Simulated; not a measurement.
# Mg(0001) + 1 ML Cl (top) / vacuum / Mg(0001): current against voltage, part 2 of 2

Aim: the current through Mg(0001) + 1 ML Cl (top) / vacuum / Mg(0001) against voltage, with the density solved under bias.

unnamed code; plane-wave DFT, PBE, PAW files; relaxation of a short slab with its outermost layers held (the session's first sound run).

So far. Step 2 (Relaxation of a short slab): The largest force component on a free atom ends at 0.024 eV/Å, under the tolerance of 0.03, after 6 steps.

## 3. The bias sweep

This step: plane-wave DFT, PBE, PAW files; density and current solved under bias between two reservoirs (Landauer), middle relaxed in a short slab, bulk layers laid on.

System of this step: Mg(0001) + 1 ML Cl (top) / vacuum / Mg(0001). The cell holds 22 atoms: 21 Mg and 1 Cl. Its edges and angles: a = 3.209 Å, b = 3.209 Å, c = 71.104 Å, α = 90.0°, β = 90.0°, γ = 120.0°. It derives from Mg. Regions: left lead, 12 atoms (11 Mg and 1 Cl); right lead, 10 atoms (10 Mg). Vacuum lies along c.

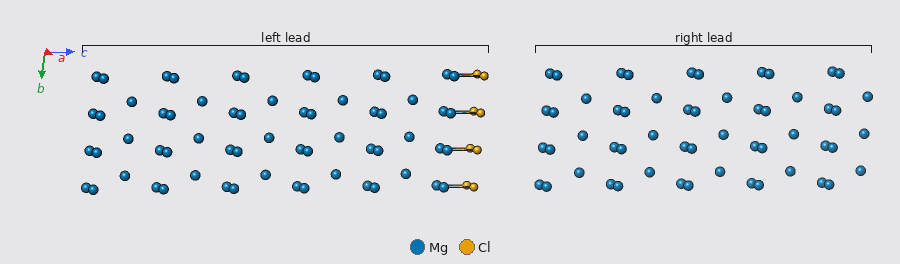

The cell of this step (magnesium blue, chlorine orange). 1×3×1 cells are drawn. Some periodic images of atoms are drawn too.

Input file input.yaml:

```yaml
crystal:
  lattice:
    - [3.20927, 0.0, 0.0]
    - [-1.604635, 2.7793093476, 0.0]
    - [0.0, 0.0, 71.1039034675]
  atoms:
    - { symbol: Mg, position: [0.0, 0.0, 0.0984474784] }
    - { symbol: Mg, position: [0.3333333333, 0.6666666667, 0.1350863248] }
    - { symbol: Mg, position: [0.0, 0.0, 0.1717251713] }
    - { symbol: Mg, position: [0.3333333333, 0.6666666667, 0.2083640177] }
    - { symbol: Mg, position: [0.0, 0.0, 0.2450028641] }
    - { symbol: Mg, position: [0.3333333333, 0.6666666667, 0.2816417106] }
    - { symbol: Mg, position: [0.0, 0.0, 0.318280557] }
    - { symbol: Mg, position: [0.3333333333, 0.6666666667, 0.3549194034] }
    - { symbol: Mg, position: [0.0, 0.0, 0.3915582499] }
    - { symbol: Mg, position: [0.3333333333, 0.6666666667, 0.4277771404] }
    - { symbol: Mg, position: [0.0, 0.0, 0.4636197989] }
    - { symbol: Cl, position: [0.0, 0.0, 0.4949143841] }
    - { symbol: Mg, position: [0.0, 0.0, 0.5706800203] }
    - { symbol: Mg, position: [0.3333333333, 0.6666666667, 0.6084417501] }
    - { symbol: Mg, position: [0.0, 0.0, 0.6450805966] }
    - { symbol: Mg, position: [0.3333333333, 0.6666666667, 0.681719443] }
    - { symbol: Mg, position: [0.0, 0.0, 0.7183582894] }
    - { symbol: Mg, position: [0.3333333333, 0.6666666667, 0.7549971359] }
    - { symbol: Mg, position: [0.0, 0.0, 0.7916359823] }
    - { symbol: Mg, position: [0.3333333333, 0.6666666667, 0.8282748287] }
    - { symbol: Mg, position: [0.0, 0.0, 0.8649136752] }
    - { symbol: Mg, position: [0.3333333333, 0.6666666667, 0.9015525216] }
kpoints:
  mp_grid: { grid: [7, 7, 1] }
hamiltonian:
  xc: pbe
scf:
  occupations: { method: fermi_dirac, width: 0.1 }
  max_iter: 80
output:
  current_voltage:
    leads: [[3, 5], [17, 19]]
    bias: [0.5, -0.5, 1.0, -1.0]
    kmesh: [16, 16]
    de: 0.036
    electrode_ends: [11, 12]
  write_potential: true
  write_density: true
  volumetric_format: npy
  elf: true
```

Launch:

```sh
$ dft run input.yaml --threads 8 --pin off --max-ram 14336MiB --backend cpu --events-out ev --progress --plain --runs-dir out
```

Numbers of over 12 decimals in the logs are rounded to 6 here.

The log of the run:

```text
[...]
Crystal: 22 atoms, lattice volume = 634.215 Å³
Basis set: ecut = 420 eV, 12609 PW (Γ)
Bands: 131, of which v1, the nominal top of the filled ones, is band 109 counted from 1 (108 counted from 0)
Symmetry: 6 space group operations
[...]
k-points: 8 of 49 (time reversal used)
[...]
SCF iter   1: F=—  HF=-41482.959674 eV  |F-HF|=—  |Δ(HF+E_count)|=         —  Δρ=1.43e-2  dr2=9.34e2  ethr=1.77e-3  ⟨swp⟩=11.1  Hψ=4831  notcnv=0  defer=23
[...]
SCF iter  10: F=-41479.597613 eV  HF=-41479.597613 eV  |F-HF|=4.56e-8  |Δ(HF+E_count)|=   9.20e-9  Δρ=6.27e-7  dr2=4.82e-8  ethr=4.61e-11  ⟨swp⟩=13.9  Hψ=3693  notcnv=0
SCF 1 converged in 10 iterations: F = -41479.597613 eV  dr2 = 4.82e-8
[...]
bias +0 V, iteration  1: dr2 2.38e-2 eV, mean Fermi level 3.6901 eV
bias +0 V, iteration  2: dr2 2.37e-4 eV, mean Fermi level 3.6924 eV
bias +0 V, iteration  3: dr2 4.32e-5 eV, mean Fermi level 3.6926 eV
bias +0 V, iteration  4: dr2 1.51e-6 eV, mean Fermi level 3.6927 eV
bias +0 V, iteration  5: dr2 3.03e-7 eV, mean Fermi level 3.6927 eV
bias +0 V, iteration  6: dr2 2.50e-8 eV, mean Fermi level 3.6927 eV
bias +0.5 V, iteration  1: dr2 9.17e1 eV, mean Fermi level 3.6346 eV
bias +0.5 V, iteration  2: dr2 1.35e1 eV, mean Fermi level 3.6741 eV
bias +0.5 V, iteration  3: dr2 2.17e-2 eV, mean Fermi level 3.6794 eV
bias +0.5 V, iteration  4: dr2 2.33e-3 eV, mean Fermi level 3.6805 eV
bias +0.5 V, iteration  5: dr2 2.30e-4 eV, mean Fermi level 3.6798 eV
bias +0.5 V, iteration  6: dr2 3.66e-5 eV, mean Fermi level 3.6800 eV
bias +0.5 V, iteration  7: dr2 5.57e-6 eV, mean Fermi level 3.6800 eV
bias +0.5 V, iteration  8: dr2 1.26e-7 eV, mean Fermi level 3.6800 eV
bias +0.5 V, iteration  9: dr2 9.82e-9 eV, mean Fermi level 3.6800 eV
bias -0.5 V, iteration  1: dr2 6.22e-4 eV, mean Fermi level 3.7046 eV
bias -0.5 V, iteration  2: dr2 1.12e-4 eV, mean Fermi level 3.7059 eV
bias -0.5 V, iteration  3: dr2 1.54e-5 eV, mean Fermi level 3.7062 eV
bias -0.5 V, iteration  4: dr2 9.43e-7 eV, mean Fermi level 3.7064 eV
bias -0.5 V, iteration  5: dr2 1.94e-7 eV, mean Fermi level 3.7064 eV
bias -0.5 V, iteration  6: dr2 2.69e-9 eV, mean Fermi level 3.7064 eV
bias +1 V, iteration  1: dr2 3.35e-3 eV, mean Fermi level 3.6640 eV
bias +1 V, iteration  2: dr2 1.00e-3 eV, mean Fermi level 3.6659 eV
bias +1 V, iteration  3: dr2 1.57e-4 eV, mean Fermi level 3.6663 eV
bias +1 V, iteration  4: dr2 7.40e-6 eV, mean Fermi level 3.6665 eV
bias +1 V, iteration  5: dr2 2.18e-6 eV, mean Fermi level 3.6666 eV
bias +1 V, iteration  6: dr2 2.99e-8 eV, mean Fermi level 3.6666 eV
bias -1 V, iteration  1: dr2 3.54e-3 eV, mean Fermi level 3.7176 eV
bias -1 V, iteration  2: dr2 5.37e-3 eV, mean Fermi level 3.7183 eV
bias -1 V, iteration  3: dr2 1.16e-3 eV, mean Fermi level 3.7191 eV
bias -1 V, iteration  4: dr2 1.03e-4 eV, mean Fermi level 3.7193 eV
bias -1 V, iteration  5: dr2 6.06e-6 eV, mean Fermi level 3.7195 eV
bias -1 V, iteration  6: dr2 2.16e-6 eV, mean Fermi level 3.7196 eV
bias -1 V, iteration  7: dr2 1.02e-7 eV, mean Fermi level 3.7196 eV
bias -1 V, iteration  8: dr2 1.22e-8 eV, mean Fermi level 3.7196 eV
transmission: 141 of 1410 steps passed
transmission: 282 of 1410 steps passed
[...]
transmission: 1410 of 1410 steps passed
[...]
SCF converged after 10 iterations
Free energy (F): -41479.597613 eV
[...]
Internal energy: -41479.278760 eV  (E = F + TS)
E sigma→0 (E₀):  -41479.438187 eV
Entropy (-TS):   -0.318853 eV (-14.493 meV/atom)
Fermi energy:    3.691073 eV
[...]
--- Band table (eV; the first three rows and the last of 8) ---
  k-point 0: bands = [... 105 lower, 1.5954, 1.9673, 2.3059, 2.9144, 3.4456, 3.8151, 3.8151, 3.8426, ... 18 higher]
  k-point 1: bands = [... 105 lower, 1.9795, 2.3235, 2.6736, 2.8649, 3.3253, 3.6383, 3.8170, 4.2191, ... 18 higher]
  k-point 2: bands = [... 105 lower, 2.5874, 3.1037, 3.2757, 3.4248, 3.7766, 4.3050, 4.8630, 5.1787, ... 18 higher]
  k-point 7: bands = [... 105 lower, 4.0122, 4.0300, 4.0472, 4.0571, 4.0891, 4.1321, 4.1836, 4.2117, ... 18 higher]
--- Current–voltage curve ---
  leads      : [3, 5] from 7.00 to 27.84 and [17, 19] from 43.26 to 64.10 Å, reservoirs outside 20.26 and 50.84
  electrodes : end at 35.19 and 40.58 Å
  density    : 176 bands, filled at a thermal energy of 1.000e-1 eV; current at 300 K
  bias (V)   current (A)   every other point   every other energy   edges, levels   drop (V)   electrons moved   misfit (meV)   iterations
        +0      0.0000e0            0.0000e0             0.0000e0        0.0000e0     +0.000            0.00e0           64.9   6
      +0.5     5.5902e-8           4.4683e-8            5.5773e-8      3.7217e-12     +0.497           8.01e-3           64.7   9
      -0.5    -3.9968e-8          -3.9829e-8           -3.9996e-8      2.4748e-11     -0.497          -8.03e-3           64.0   6
        +1     1.4158e-7           1.6423e-7            1.4142e-7      3.8860e-10     +0.995           1.59e-2           64.8   6
        -1    -7.7853e-8          -7.7403e-8           -7.7864e-8      1.0731e-12     -0.994          -1.61e-2           62.9   8
  At 0 V the conductance is 9.0874e-8 S, 1.0188e12 S/m².
```

It took 4.2 min on 8 threads of Arm Neoverse V2, shared host; peak memory 4.1 GiB; 27 min of CPU time.

Reading the cycles: dr2 is the Hartree energy of the density residual (eV), the measure of convergence; HF is the Harris–Foulkes estimate of the energy, which meets the free energy F at convergence.

This step gave:

| Quantity | Value |
| --- | --- |
| free energy | -41479.5976 eV |
| energy at zero smearing | -41479.4382 eV |
| Fermi energy | 3.691 eV |
| conductance at 0 V | 1.02e12 S/m² |
| conductance at 0 V per cell | 0.001173 G₀ |
| current at 0.5 V | 5.59e-8 A |
| voltage drop at 0.5 V | 0.4975 V |
| current at -0.5 V | -4.00e-8 A |
| voltage drop at -0.5 V | -0.4971 V |
| current at 1 V | 1.42e-7 A |
| voltage drop at 1 V | 0.9949 V |
| current at -1 V | -7.79e-8 A |
| voltage drop at -1 V | -0.9944 V |
| cell area | 8.920 Å² |
| I/V at the lowest positive bias, per cell | 0.001443 G₀ |

Cell area 8.920 Å². Current through one cell, I against bias:

```csv
bias (V),"current through one cell, I (nA)"
-1.000,-77.9
-0.500,-40.0
0.000,0
0.500,55.9
1.000,142
```

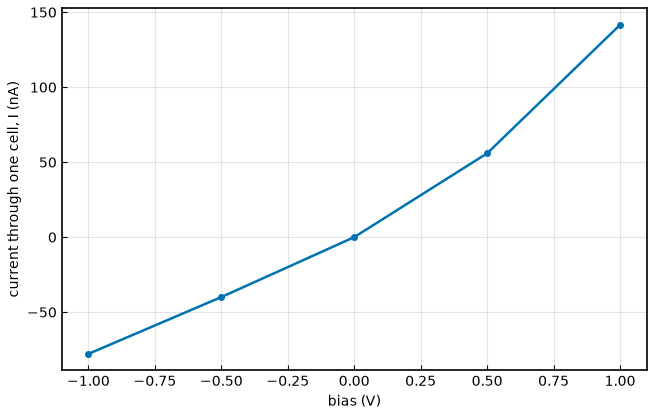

Current through one cell, I against bias.

Curves for up to five of the biases; the window between the two Fermi levels is ±V/2. The transmission per spin, zone mean by energy, zero at the mean Fermi level; read off at these points:

```csv
energy (eV),0 V,0.5 V,-0.5 V,1 V,-1 V
-0.60,-,-,-,9.8e-4,6.9e-4
-0.40,-,0.00190,8.0e-4,0.00163,6.2e-4
-0.32,-,0.00140,0.00106,0.00170,6.4e-4
-0.20,0.00117,0.00153,7.5e-4,0.00222,8.1e-4
-0.11,0.00163,0.00112,9.2e-4,0.00190,8.9e-4
0.00,0.00111,0.00132,0.00102,0.00196,9.6e-4
0.14,0.00143,0.00214,0.00124,0.00146,0.00118
0.20,0.00156,0.00130,0.00129,0.00158,0.00121
0.40,-,0.00195,0.00163,0.00259,0.00141
0.60,-,-,-,0.00235,0.00166
```

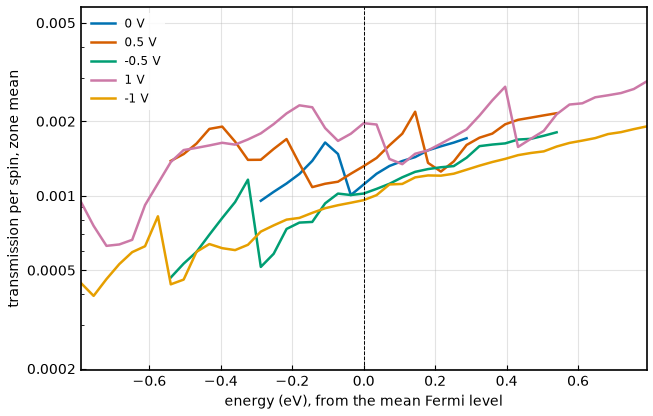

Transmission per spin, zone mean against energy.

Table of open channels of the leads at 0 V, zone mean by energy, zero at the Fermi level:

```csv
energy (eV),channels left,channels right
-0.288,0.824,0.848
-0.252,0.824,0.824
-0.216,0.871,0.871
-0.180,0.895,0.895
-0.144,0.941,0.941
-0.108,0.941,0.941
-0.072,0.941,0.941
-0.036,0.941,0.941
0.000,0.918,0.918
0.036,1.06,1.06
0.072,1.06,1.06
0.108,0.965,0.965
0.144,0.988,0.988
0.180,1.08,1.08
0.216,1.01,1.01
0.252,1.01,1.01
0.288,1.04,0.965
```

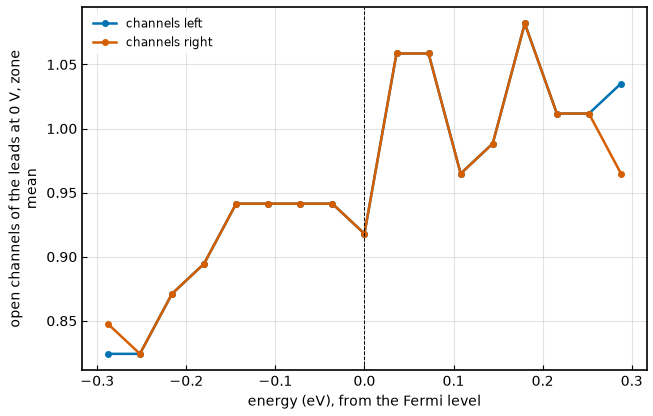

Open channels of the leads at 0 V, zone mean, plotted against energy.

Table of Hartree potential energy less that at 0 V, planar mean by z:

```csv
z (Å),0.5 V (eV),-0.5 V (eV),1 V (eV),-1 V (eV)
0,-0.0212,0.0088,-0.0367,0.0208
5,0.220,-0.223,0.440,-0.448
10,0.237,-0.236,0.473,-0.471
15,0.237,-0.236,0.474,-0.473
20,0.237,-0.232,0.474,-0.464
25,0.237,-0.236,0.474,-0.472
30,0.237,-0.235,0.473,-0.472
35,0.233,-0.232,0.461,-0.465
40,-0.269,0.269,-0.539,0.538
45,-0.263,0.264,-0.527,0.526
50,-0.261,0.264,-0.523,0.527
55,-0.261,0.264,-0.524,0.528
60,-0.265,0.264,-0.528,0.528
65,-0.263,0.266,-0.530,0.532
70,-0.0771,0.0643,-0.147,0.131
```

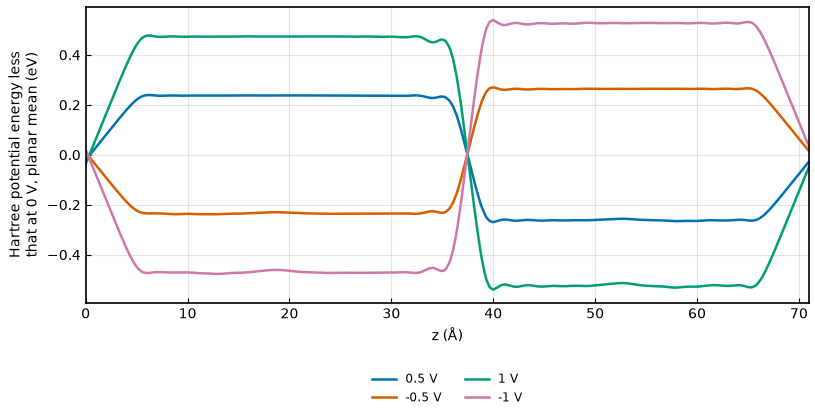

Hartree potential energy less that at 0 V, planar mean against z.

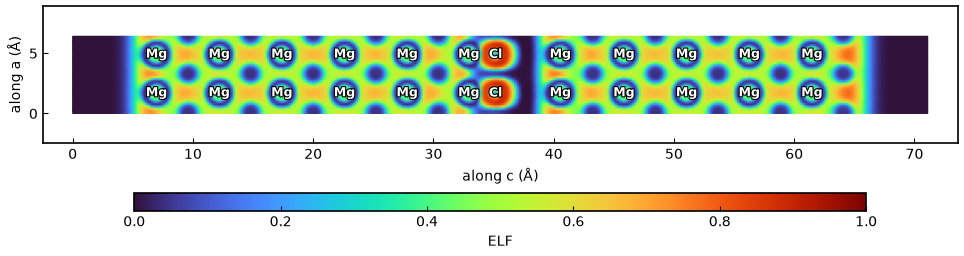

ELF in the ca plane at fractional y = 1.000, with atoms of Mg and Cl within 0.2 Å of it. It is the smooth field of the valence electrons, not physical close to the nuclei. The map starts off the cell's origin, so that atoms lie inside it.

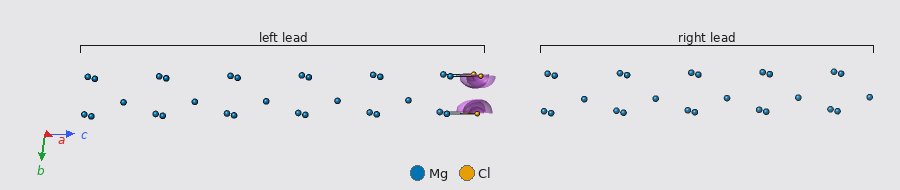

Surface of ELF = 0.81.

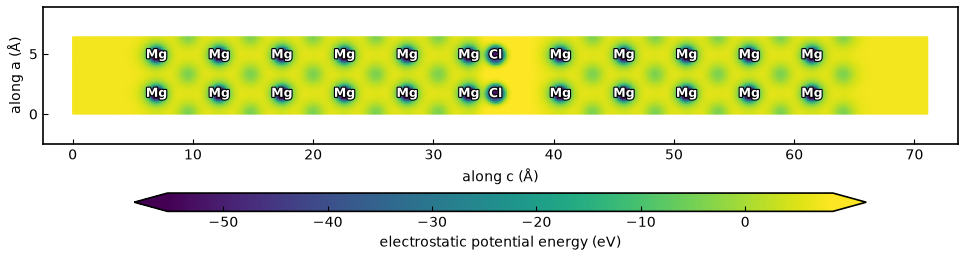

Electrostatic potential energy in the ca plane at fractional y = 1.000, with atoms of Mg and Cl within 0.2 Å of it. With pseudopotentials it is smooth inside the atoms' cores, unlike the true potential. The map starts off the cell's origin, so that atoms lie inside it.

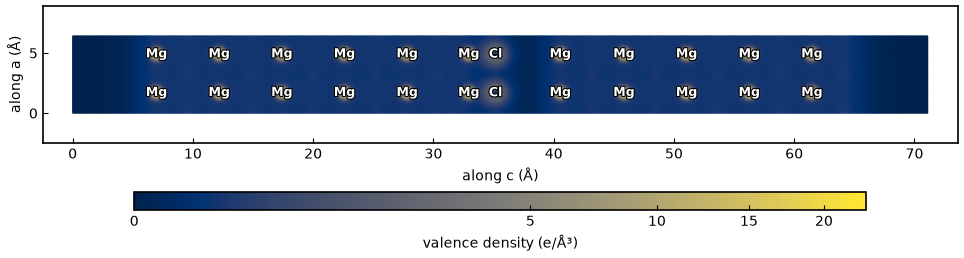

Valence density in the ca plane at fractional y = 1.000, with atoms of Mg and Cl within 0.2 Å of it. It is the smooth field of the valence electrons, not physical close to the nuclei. The map starts off the cell's origin, so that atoms lie inside it. The colour scale is stretched toward low values.

The biased cycles converged, and the potential of a lead differs from one period to the next by at most 65 meV, more than the few hundredths of an eV wanted.

By hand: at 1 V the transmission averages 0.00183 per spin between −V/2 and V/2, so I ≈ G0 T V = 7.748×10⁻⁵ S × 0.00183 × 1 V = 1.4e-7 A, against 1.4e-7 A from the program's sum.

## 4. Slope of the curve

This step: plane-wave DFT, PBE, PAW files; density and current solved under bias between two reservoirs (Landauer), differences of the sweep.

The dI/dV by differences by bias:

```csv
bias (V),dI/dV by differences (G0 a cell)
-0.750,9.8e-4
-0.250,0.00103
0.250,0.00144
0.750,0.00221
```

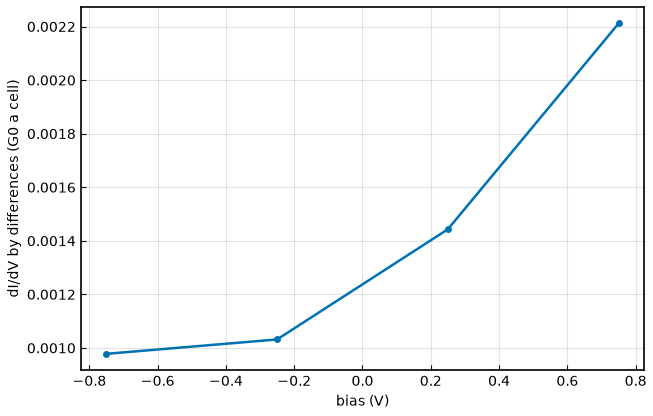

dI/dV by differences against bias.

Rectification, by row:

```csv
|V| (V),I(+V) / |I(-V)|
0.5,1.399
1,1.819
```

## 5. What came out

```
conductance at 0 V        : 1.0e12 S/m²
current density at -1 V   : -8.73e11 A/m²
current density at -0.5 V : -4.48e11 A/m²
current density at 0.5 V  : 6.27e11 A/m²
current density at 1 V    : 1.59e12 A/m²
voltage drop at 1 V       : 0.995 V
```

The junction passes 1.6e12 A/m² at 1 V and has a conductance of 1.0e12 S/m² at 0 V. With 0.0012 G0 per surface cell the junction is in the tunnelling regime. 99.5 % of the bias falls between the cuts in the two leads at 1 V, the rest at the reservoirs. From 0.5 to 1 V in size, I/V changes by a factor of 1.3 on the positive branch (superlinear) and 0.97 on the negative one (near linear). At ±1 V the current is 1.8 times larger when the lower lead has the higher Fermi level, and the half mesh gives the same sense (2.1). The leads' potential fails to repeat by up to 65 meV, more than the few hundredths of an eV wanted. On every other k-point the current differs by up to 20 % (at 0.5 V), so the mesh isn't converged. After relaxation the Cl layer stands 2.2 Å over the lower face and 5.4 Å under the upper one. A full monolayer in a 1×1 cell is an idealisation; many of these adsorbates order at lower coverage.

[Logs are printed without paths, hosts, clocks, repeated set-up lines and the standing remarks that a program may print on its own settings, such as how far it seeks lower states.]

[Hosts, paths, dates, database ids (printed as entryN), source tags and the programs' standing remarks are cut or masked in the printed files.]
